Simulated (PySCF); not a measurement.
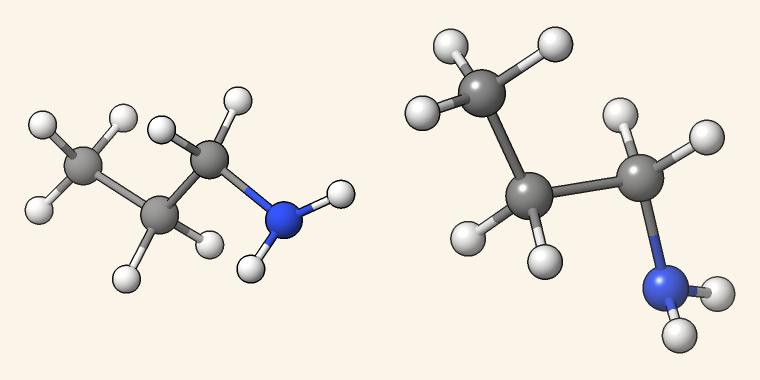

Two views of one molecule. Colours: carbon grey, nitrogen blue, hydrogen white.

Geometry: a frame of a GFN2-xTB molecular-dynamics simulation, not a minimum.

What does the picture show?

Formula C3H9N. As SMILES it reads `CCCN`. It has no ring. Among its groups: primary amine. Coordination, clear cases only: 3 C tetrahedral.

Run time: the PBE0/pcSseg-1 NMR shielding run behind this (13 atoms in its input) took 18 s of wall time on one thread (processor not recorded).
